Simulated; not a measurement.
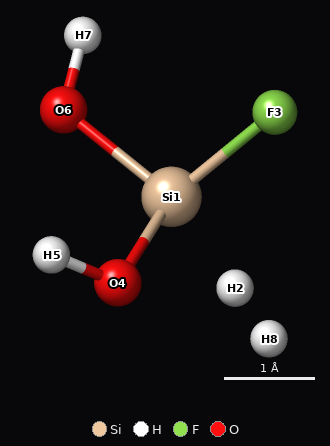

*The starting structure (ball-and-stick view, seen at a tilt; atoms are numbered from 1 in the order of the input).*

## Molecular dynamics, with input and output: SiH₄O₂F (part 1 of 4)

The run: molecular dynamics of SiH₄O₂F, multiplicity 2. Method and program: UHF/6-31G*.

It belongs to a series of runs on one base structure; here: dynamics from the highest image of the converged band. Figures and captions count atoms from 1; the log counts them from 0 in places.

Input:
```yaml
crystal:
  periodic: [false, false, false]
  atoms:
    - { symbol: Si, position_ang: [-0.208552, -0.025212, 0.155092] }
    - { symbol: H, position_ang: [0.049605, 0.134519, 1.884736] }
    - { symbol: F, position_ang: [1.211814, -0.270636, -0.520356] }
    - { symbol: O, position_ang: [-0.892662, 1.342324, -0.385347] }
    - { symbol: H, position_ang: [-1.459138, 1.293617, -1.144676] }
    - { symbol: O, position_ang: [-1.168854, -1.273203, -0.275457] }
    - { symbol: H, position_ang: [-0.793832, -2.138381, -0.365461] }
    - { symbol: H, position_ang: [0.183418, 0.240572, 2.814271] }
magnetization:
  spin_polarized: true
  initial_magnetization: 1
basis:
  gaussian: { orbitals: "6-31G*" }
hamiltonian:
  xc: hf
md:
  timestep: 0.5
  n_steps: 200
  ensemble: nve
  temperature: 300.0
  initial_velocities: maxwell_boltzmann
  seed: 5227
```

Launch command:
```bash
dft run input.yaml --threads 1 --pin off --max-ram 2048MiB --backend cpu --events-out ev --progress --plain --runs-dir out
```

Output:
```
Engine: dft, aarch64-unknown-linux-gnu
Functional definition: HF
  exchange = exact_x
  correlation = 0
717 factors; integrals over basis functions are off by at most 4.4e-4 eV
mean field evaluation 1: about -14701.9832 eV, gradient 3.3e1 eV
mean field evaluation 2: about -14702.0337 eV, gradient 3.3e1 eV
mean field evaluation 4: about -14706.3285 eV, gradient 2.7e0 eV
mean field evaluation 8: about -14706.4384 eV, gradient 2.3e-1 eV
mean field -14706.43950671 eV, -540.4516834887 hartree, gradient 2.7e-5 eV, S^2 0.782275; 0 other end points of the search recorded, 0 dependent functions left out
the calculation of the forces begins
reference -14706.43950671 eV, -540.4516834887 hartree; 22, 21 occupied and 50, 51 virtual orbitals, 717 factors
md step     0: t =     0.00 fs  T =   300.0 K  F+E_penalty+E_count = -14706.43950671 eV  E_kin = 0.232668 eV  conserved = -14706.20683871 eV  (39 SCF iters)
these checks for a lower state are left out or cut short: starts, cluster_reference, orbital_swaps, neighbouring_geometries, increment
717 factors; integrals over basis functions are off by at most 4.5e-4 eV
mean field evaluation 16: about -14706.4382 eV, gradient 5.0e-3 eV
mean field -14706.43823374 eV, -540.4516367080 hartree, gradient 1.6e-5 eV, S^2 0.782390; 0 other end points of the search recorded, 0 dependent functions left out
the calculation of the forces begins
reference -14706.43823374 eV, -540.4516367080 hartree; 22, 21 occupied and 50, 51 virtual orbitals, 717 factors
md step     1: t =     0.50 fs  T =   298.4 K  F+E_penalty+E_count = -14706.43823374 eV  E_kin = 0.231457 eV  conserved = -14706.20677655 eV  (31 SCF iters)
[... from here on the SCF iterations and repeated set-up lines of each step are left out, up to the last step ...]
md step     2: t =     1.00 fs  T =   295.3 K  F+E_penalty+E_count = -14706.43561418 eV  E_kin = 0.228997 eV  conserved = -14706.20661673 eV  (31 SCF iters)
md step     3: t =     1.50 fs  T =   293.6 K  F+E_penalty+E_count = -14706.43413200 eV  E_kin = 0.227711 eV  conserved = -14706.20642141 eV  (30 SCF iters)
md step     4: t =     2.00 fs  T =   297.3 K  F+E_penalty+E_count = -14706.43682959 eV  E_kin = 0.230563 eV  conserved = -14706.20626610 eV  (30 SCF iters)
md step     5: t =     2.50 fs  T =   309.5 K  F+E_penalty+E_count = -14706.44618551 eV  E_kin = 0.240002 eV  conserved = -14706.20618324 eV  (30 SCF iters)
md step     6: t =     3.00 fs  T =   332.0 K  F+E_penalty+E_count = -14706.46365206 eV  E_kin = 0.257508 eV  conserved = -14706.20614446 eV  (36 SCF iters)
md step     7: t =     3.50 fs  T =   366.2 K  F+E_penalty+E_count = -14706.49010828 eV  E_kin = 0.284000 eV  conserved = -14706.20610815 eV  (36 SCF iters)
md step     8: t =     4.00 fs  T =   413.2 K  F+E_penalty+E_count = -14706.52654178 eV  E_kin = 0.320450 eV  conserved = -14706.20609198 eV  (36 SCF iters)
md step     9: t =     4.50 fs  T =   474.1 K  F+E_penalty+E_count = -14706.57388765 eV  E_kin = 0.367681 eV  conserved = -14706.20620655 eV  (35 SCF iters)
md step    10: t =     5.00 fs  T =   547.8 K  F+E_penalty+E_count = -14706.63149928 eV  E_kin = 0.424884 eV  conserved = -14706.20661550 eV  (35 SCF iters)
md step    11: t =     5.50 fs  T =   628.4 K  F+E_penalty+E_count = -14706.69480183 eV  E_kin = 0.487369 eV  conserved = -14706.20743274 eV  (35 SCF iters)
md step    12: t =     6.00 fs  T =   702.7 K  F+E_penalty+E_count = -14706.75361666 eV  E_kin = 0.545008 eV  conserved = -14706.20860875 eV  (35 SCF iters)
md step    13: t =     6.50 fs  T =   751.8 K  F+E_penalty+E_count = -14706.79290880 eV  E_kin = 0.583053 eV  conserved = -14706.20985559 eV  (34 SCF iters)
md step    14: t =     7.00 fs  T =   756.2 K  F+E_penalty+E_count = -14706.79714472 eV  E_kin = 0.586490 eV  conserved = -14706.21065437 eV  (33 SCF iters)
md step    15: t =     7.50 fs  T =   706.2 K  F+E_penalty+E_count = -14706.75807618 eV  E_kin = 0.547670 eV  conserved = -14706.21040654 eV  (34 SCF iters)
md step    16: t =     8.00 fs  T =   612.0 K  F+E_penalty+E_count = -14706.68341024 eV  E_kin = 0.474612 eV  conserved = -14706.20879850 eV  (34 SCF iters)
md step    17: t =     8.50 fs  T =   508.6 K  F+E_penalty+E_count = -14706.60073231 eV  E_kin = 0.394460 eV  conserved = -14706.20627264 eV  (34 SCF iters)
md step    18: t =     9.00 fs  T =   446.1 K  F+E_penalty+E_count = -14706.55006522 eV  E_kin = 0.345949 eV  conserved = -14706.20411607 eV  (27 SCF iters)
md step    19: t =     9.50 fs  T =   465.3 K  F+E_penalty+E_count = -14706.56454019 eV  E_kin = 0.360852 eV  conserved = -14706.20368865 eV  (28 SCF iters)
md step    20: t =    10.00 fs  T =   574.2 K  F+E_penalty+E_count = -14706.65064029 eV  E_kin = 0.445362 eV  conserved = -14706.20527792 eV  (28 SCF iters)
md step    21: t =    10.50 fs  T =   742.8 K  F+E_penalty+E_count = -14706.78398454 eV  E_kin = 0.576125 eV  conserved = -14706.20785984 eV  (27 SCF iters)
md step    22: t =    11.00 fs  T =   920.6 K  F+E_penalty+E_count = -14706.92402814 eV  E_kin = 0.713989 eV  conserved = -14706.21003918 eV  (33 SCF iters)
md step    23: t =    11.50 fs  T =  1062.1 K  F+E_penalty+E_count = -14707.03478609 eV  E_kin = 0.823751 eV  conserved = -14706.21103467 eV  (40 SCF iters)
md step    24: t =    12.00 fs  T =  1143.0 K  F+E_penalty+E_count = -14707.09736771 eV  E_kin = 0.886503 eV  conserved = -14706.21086497 eV  (33 SCF iters)
md step    25: t =    12.50 fs  T =  1161.5 K  F+E_penalty+E_count = -14707.11080903 eV  E_kin = 0.900834 eV  conserved = -14706.20997505 eV  (34 SCF iters)
md step    26: t =    13.00 fs  T =  1131.0 K  F+E_penalty+E_count = -14707.08603532 eV  E_kin = 0.877190 eV  conserved = -14706.20884526 eV  (35 SCF iters)
md step    27: t =    13.50 fs  T =  1071.3 K  F+E_penalty+E_count = -14707.03869137 eV  E_kin = 0.830885 eV  conserved = -14706.20780597 eV  (36 SCF iters)
md step    28: t =    14.00 fs  T =  1001.7 K  F+E_penalty+E_count = -14706.98387843 eV  E_kin = 0.776862 eV  conserved = -14706.20701681 eV  (31 SCF iters)
md step    29: t =    14.50 fs  T =   937.2 K  F+E_penalty+E_count = -14706.93340174 eV  E_kin = 0.726892 eV  conserved = -14706.20650933 eV  (30 SCF iters)
md step    30: t =    15.00 fs  T =   888.1 K  F+E_penalty+E_count = -14706.89502818 eV  E_kin = 0.688791 eV  conserved = -14706.20623695 eV  (31 SCF iters)
md step    31: t =    15.50 fs  T =   859.9 K  F+E_penalty+E_count = -14706.87302510 eV  E_kin = 0.666907 eV  conserved = -14706.20611811 eV  (32 SCF iters)
md step    32: t =    16.00 fs  T =   855.2 K  F+E_penalty+E_count = -14706.86931402 eV  E_kin = 0.663240 eV  conserved = -14706.20607380 eV  (32 SCF iters)
md step    33: t =    16.50 fs  T =   874.9 K  F+E_penalty+E_count = -14706.88462269 eV  E_kin = 0.678557 eV  conserved = -14706.20606576 eV  (32 SCF iters)
md step    34: t =    17.00 fs  T =   919.2 K  F+E_penalty+E_count = -14706.91903166 eV  E_kin = 0.712909 eV  conserved = -14706.20612301 eV  (31 SCF iters)
md step    35: t =    17.50 fs  T =   986.6 K  F+E_penalty+E_count = -14706.97151553 eV  E_kin = 0.765181 eV  conserved = -14706.20633451 eV  (33 SCF iters)
md step    36: t =    18.00 fs  T =  1072.6 K  F+E_penalty+E_count = -14707.03862610 eV  E_kin = 0.831831 eV  conserved = -14706.20679550 eV  (31 SCF iters)
md step    37: t =    18.50 fs  T =  1167.7 K  F+E_penalty+E_count = -14707.11314100 eV  E_kin = 0.905602 eV  conserved = -14706.20753865 eV  (30 SCF iters)
md step    38: t =    19.00 fs  T =  1257.4 K  F+E_penalty+E_count = -14707.18371510 eV  E_kin = 0.975219 eV  conserved = -14706.20849640 eV  (30 SCF iters)
md step    39: t =    19.50 fs  T =  1323.7 K  F+E_penalty+E_count = -14707.23610571 eV  E_kin = 1.026589 eV  conserved = -14706.20951714 eV  (34 SCF iters)
md step    40: t =    20.00 fs  T =  1348.1 K  F+E_penalty+E_count = -14707.25583340 eV  E_kin = 1.045496 eV  conserved = -14706.21033711 eV  (33 SCF iters)
md step    41: t =    20.50 fs  T =  1317.2 K  F+E_penalty+E_count = -14707.23219402 eV  E_kin = 1.021552 eV  conserved = -14706.21064178 eV  (34 SCF iters)
md step    42: t =    21.00 fs  T =  1228.9 K  F+E_penalty+E_count = -14707.16318951 eV  E_kin = 0.953103 eV  conserved = -14706.21008634 eV  (32 SCF iters)
md step    43: t =    21.50 fs  T =  1098.4 K  F+E_penalty+E_count = -14707.06037742 eV  E_kin = 0.851857 eV  conserved = -14706.20852035 eV  (28 SCF iters)
md step    44: t =    22.00 fs  T =   959.3 K  F+E_penalty+E_count = -14706.95032211 eV  E_kin = 0.744013 eV  conserved = -14706.20630877 eV  (28 SCF iters)
md step    45: t =    22.50 fs  T =   855.9 K  F+E_penalty+E_count = -14706.86825859 eV  E_kin = 0.663831 eV  conserved = -14706.20442785 eV  (27 SCF iters)
md step    46: t =    23.00 fs  T =   824.3 K  F+E_penalty+E_count = -14706.84325019 eV  E_kin = 0.639302 eV  conserved = -14706.20394816 eV  (28 SCF iters)
md step    47: t =    23.50 fs  T =   873.5 K  F+E_penalty+E_count = -14706.88260433 eV  E_kin = 0.677434 eV  conserved = -14706.20517009 eV  (28 SCF iters)
md step    48: t =    24.00 fs  T =   980.3 K  F+E_penalty+E_count = -14706.96761940 eV  E_kin = 0.760290 eV  conserved = -14706.20732966 eV  (28 SCF iters)
md step    49: t =    24.50 fs  T =  1102.9 K  F+E_penalty+E_count = -14707.06463034 eV  E_kin = 0.855375 eV  conserved = -14706.20925536 eV  (39 SCF iters)
md step    50: t =    25.00 fs  T =  1201.8 K  F+E_penalty+E_count = -14707.14228617 eV  E_kin = 0.932067 eV  conserved = -14706.21021877 eV  (27 SCF iters)
md step    51: t =    25.50 fs  T =  1254.2 K  F+E_penalty+E_count = -14707.18293545 eV  E_kin = 0.972741 eV  conserved = -14706.21019487 eV  (32 SCF iters)
md step    52: t =    26.00 fs  T =  1256.3 K  F+E_penalty+E_count = -14707.18386916 eV  E_kin = 0.974302 eV  conserved = -14706.20956762 eV  (27 SCF iters)
md step    53: t =    26.50 fs  T =  1216.5 K  F+E_penalty+E_count = -14707.15218412 eV  E_kin = 0.943440 eV  conserved = -14706.20874402 eV  (27 SCF iters)
md step    54: t =    27.00 fs  T =  1148.7 K  F+E_penalty+E_count = -14707.09883947 eV  E_kin = 0.890881 eV  conserved = -14706.20795821 eV  (27 SCF iters)
md step    55: t =    27.50 fs  T =  1067.2 K  F+E_penalty+E_count = -14707.03497029 eV  E_kin = 0.827689 eV  conserved = -14706.20728162 eV  (28 SCF iters)
md step    56: t =    28.00 fs  T =   984.9 K  F+E_penalty+E_count = -14706.97056565 eV  E_kin = 0.763853 eV  conserved = -14706.20671215 eV  (28 SCF iters)
md step    57: t =    28.50 fs  T =   912.9 K  F+E_penalty+E_count = -14706.91428989 eV  E_kin = 0.708044 eV  conserved = -14706.20624540 eV  (28 SCF iters)
md step    58: t =    29.00 fs  T =   860.7 K  F+E_penalty+E_count = -14706.87339132 eV  E_kin = 0.667494 eV  conserved = -14706.20589780 eV  (30 SCF iters)
md step    59: t =    29.50 fs  T =   835.1 K  F+E_penalty+E_count = -14706.85333737 eV  E_kin = 0.647640 eV  conserved = -14706.20569755 eV  (30 SCF iters)
md step    60: t =    30.00 fs  T =   840.2 K  F+E_penalty+E_count = -14706.85729571 eV  E_kin = 0.651626 eV  conserved = -14706.20566961 eV  (29 SCF iters)
md step    61: t =    30.50 fs  T =   876.6 K  F+E_penalty+E_count = -14706.88569515 eV  E_kin = 0.679869 eV  conserved = -14706.20582611 eV  (30 SCF iters)
md step    62: t =    31.00 fs  T =   941.1 K  F+E_penalty+E_count = -14706.93603111 eV  E_kin = 0.729869 eV  conserved = -14706.20616197 eV  (31 SCF iters)
md step    63: t =    31.50 fs  T =  1026.8 K  F+E_penalty+E_count = -14707.00298473 eV  E_kin = 0.796328 eV  conserved = -14706.20665669 eV  (29 SCF iters)
md step    64: t =    32.00 fs  T =  1123.8 K  F+E_penalty+E_count = -14707.07882706 eV  E_kin = 0.871546 eV  conserved = -14706.20728122 eV  (29 SCF iters)
md step    65: t =    32.50 fs  T =  1219.7 K  F+E_penalty+E_count = -14707.15398774 eV  E_kin = 0.945979 eV  conserved = -14706.20800850 eV  (29 SCF iters)
md step    66: t =    33.00 fs  T =  1300.8 K  F+E_penalty+E_count = -14707.21762356 eV  E_kin = 1.008822 eV  conserved = -14706.20880153 eV  (28 SCF iters)
md step    67: t =    33.50 fs  T =  1352.2 K  F+E_penalty+E_count = -14707.25828381 eV  E_kin = 1.048676 eV  conserved = -14706.20960733 eV  (28 SCF iters)
md step    68: t =    34.00 fs  T =  1360.2 K  F+E_penalty+E_count = -14707.26513355 eV  E_kin = 1.054899 eV  conserved = -14706.21023413 eV  (27 SCF iters)
md step    69: t =    34.50 fs  T =  1315.9 K  F+E_penalty+E_count = -14707.23093164 eV  E_kin = 1.020592 eV  conserved = -14706.21033945 eV  (27 SCF iters)
md step    70: t =    35.00 fs  T =  1221.7 K  F+E_penalty+E_count = -14707.15706713 eV  E_kin = 0.947523 eV  conserved = -14706.20954383 eV  (28 SCF iters)
md step    71: t =    35.50 fs  T =  1097.2 K  F+E_penalty+E_count = -14707.05869075 eV  E_kin = 0.850915 eV  conserved = -14706.20777594 eV  (27 SCF iters)
md step    72: t =    36.00 fs  T =   979.0 K  F+E_penalty+E_count = -14706.96491239 eV  E_kin = 0.759291 eV  conserved = -14706.20562120 eV  (26 SCF iters)
md step    73: t =    36.50 fs  T =   909.4 K  F+E_penalty+E_count = -14706.90945809 eV  E_kin = 0.705261 eV  conserved = -14706.20419689 eV  (28 SCF iters)
md step    74: t =    37.00 fs  T =   915.2 K  F+E_penalty+E_count = -14706.91413668 eV  E_kin = 0.709761 eV  conserved = -14706.20437606 eV  (27 SCF iters)
md step    75: t =    37.50 fs  T =   993.1 K  F+E_penalty+E_count = -14706.97623742 eV  E_kin = 0.770203 eV  conserved = -14706.20603403 eV  (27 SCF iters)
md step    76: t =    38.00 fs  T =  1111.5 K  F+E_penalty+E_count = -14707.07025524 eV  E_kin = 0.862072 eV  conserved = -14706.20818350 eV  (26 SCF iters)
md step    77: t =    38.50 fs  T =  1228.0 K  F+E_penalty+E_count = -14707.16216377 eV  E_kin = 0.952357 eV  conserved = -14706.20980724 eV  (40 SCF iters)
md step    78: t =    39.00 fs  T =  1307.7 K  F+E_penalty+E_count = -14707.22469649 eV  E_kin = 1.014234 eV  conserved = -14706.21046293 eV  (27 SCF iters)
md step    79: t =    39.50 fs  T =  1333.9 K  F+E_penalty+E_count = -14707.24475747 eV  E_kin = 1.034503 eV  conserved = -14706.21025466 eV  (33 SCF iters)
md step    80: t =    40.00 fs  T =  1306.4 K  F+E_penalty+E_count = -14707.22271246 eV  E_kin = 1.013202 eV  conserved = -14706.20951030 eV  (32 SCF iters)
md step    81: t =    40.50 fs  T =  1237.0 K  F+E_penalty+E_count = -14707.16791204 eV  E_kin = 0.959375 eV  conserved = -14706.20853732 eV  (27 SCF iters)
md step    82: t =    41.00 fs  T =  1143.0 K  F+E_penalty+E_count = -14707.09405282 eV  E_kin = 0.886495 eV  conserved = -14706.20755817 eV  (27 SCF iters)
md step    83: t =    41.50 fs  T =  1042.9 K  F+E_penalty+E_count = -14707.01557664 eV  E_kin = 0.808846 eV  conserved = -14706.20673065 eV  (28 SCF iters)
md step    84: t =    42.00 fs  T =   952.7 K  F+E_penalty+E_count = -14706.94501524 eV  E_kin = 0.738858 eV  conserved = -14706.20615679 eV  (28 SCF iters)
md step    85: t =    42.50 fs  T =   883.7 K  F+E_penalty+E_count = -14706.89124276 eV  E_kin = 0.685382 eV  conserved = -14706.20586089 eV  (28 SCF iters)
md step    86: t =    43.00 fs  T =   842.2 K  F+E_penalty+E_count = -14706.85896326 eV  E_kin = 0.653180 eV  conserved = -14706.20578321 eV  (27 SCF iters)
md step    87: t =    43.50 fs  T =   830.0 K  F+E_penalty+E_count = -14706.84951013 eV  E_kin = 0.643687 eV  conserved = -14706.20582324 eV  (28 SCF iters)
md step    88: t =    44.00 fs  T =   846.4 K  F+E_penalty+E_count = -14706.86230908 eV  E_kin = 0.656402 eV  conserved = -14706.20590754 eV  (28 SCF iters)
md step    89: t =    44.50 fs  T =   889.6 K  F+E_penalty+E_count = -14706.89598922 eV  E_kin = 0.689959 eV  conserved = -14706.20603056 eV  (29 SCF iters)
md step    90: t =    45.00 fs  T =   957.1 K  F+E_penalty+E_count = -14706.94850927 eV  E_kin = 0.742261 eV  conserved = -14706.20624786 eV  (29 SCF iters)
md step    91: t =    45.50 fs  T =  1044.1 K  F+E_penalty+E_count = -14707.01636786 eV  E_kin = 0.809726 eV  conserved = -14706.20664158 eV  (28 SCF iters)
md step    92: t =    46.00 fs  T =  1142.6 K  F+E_penalty+E_count = -14707.09342742 eV  E_kin = 0.886149 eV  conserved = -14706.20727854 eV  (27 SCF iters)
md step    93: t =    46.50 fs  T =  1240.2 K  F+E_penalty+E_count = -14707.17001456 eV  E_kin = 0.961846 eV  conserved = -14706.20816845 eV  (27 SCF iters)
md step    94: t =    47.00 fs  T =  1320.0 K  F+E_penalty+E_count = -14707.23296258 eV  E_kin = 1.023743 eV  conserved = -14706.20921982 eV  (26 SCF iters)
md step    95: t =    47.50 fs  T =  1363.0 K  F+E_penalty+E_count = -14707.26727133 eV  E_kin = 1.057075 eV  conserved = -14706.21019614 eV  (28 SCF iters)
md step    96: t =    48.00 fs  T =  1352.9 K  F+E_penalty+E_count = -14707.25995373 eV  E_kin = 1.049244 eV  conserved = -14706.21070954 eV  (27 SCF iters)
md step    97: t =    48.50 fs  T =  1283.8 K  F+E_penalty+E_count = -14707.20598024 eV  E_kin = 0.995662 eV  conserved = -14706.21031834 eV  (28 SCF iters)
md step    98: t =    49.00 fs  T =  1167.9 K  F+E_penalty+E_count = -14707.11459061 eV  E_kin = 0.905792 eV  conserved = -14706.20879888 eV  (27 SCF iters)
md step    99: t =    49.50 fs  T =  1038.4 K  F+E_penalty+E_count = -14707.01184344 eV  E_kin = 0.805338 eV  conserved = -14706.20650571 eV  (27 SCF iters)
md step   100: t =    50.00 fs  T =   941.1 K  F+E_penalty+E_count = -14706.93439221 eV  E_kin = 0.729917 eV  conserved = -14706.20447521 eV  (26 SCF iters)
md step   101: t =    50.50 fs  T =   915.2 K  F+E_penalty+E_count = -14706.91368217 eV  E_kin = 0.709804 eV  conserved = -14706.20387814 eV  (28 SCF iters)
md step   102: t =    51.00 fs  T =   971.9 K  F+E_penalty+E_count = -14706.95883966 eV  E_kin = 0.753746 eV  conserved = -14706.20509340 eV  (26 SCF iters)
md step   103: t =    51.50 fs  T =  1088.1 K  F+E_penalty+E_count = -14707.05126193 eV  E_kin = 0.843901 eV  conserved = -14706.20736096 eV  (27 SCF iters)
md step   104: t =    52.00 fs  T =  1220.0 K  F+E_penalty+E_count = -14707.15561770 eV  E_kin = 0.946173 eV  conserved = -14706.20944512 eV  (27 SCF iters)
md step   105: t =    52.50 fs  T =  1324.9 K  F+E_penalty+E_count = -14707.23808635 eV  E_kin = 1.027550 eV  conserved = -14706.21053657 eV  (27 SCF iters)
md step   106: t =    53.00 fs  T =  1377.6 K  F+E_penalty+E_count = -14707.27898957 eV  E_kin = 1.068438 eV  conserved = -14706.21055175 eV  (39 SCF iters)
md step   107: t =    53.50 fs  T =  1373.3 K  F+E_penalty+E_count = -14707.27495431 eV  E_kin = 1.065096 eV  conserved = -14706.20985812 eV  (33 SCF iters)
```

Run time: a run of the calculation behind this (8 atoms in its input) took 3.3 min of wall time on one thread of Arm Neoverse V2, with a peak memory of 0.14 GiB. The host was shared with other jobs. The program was a development build.
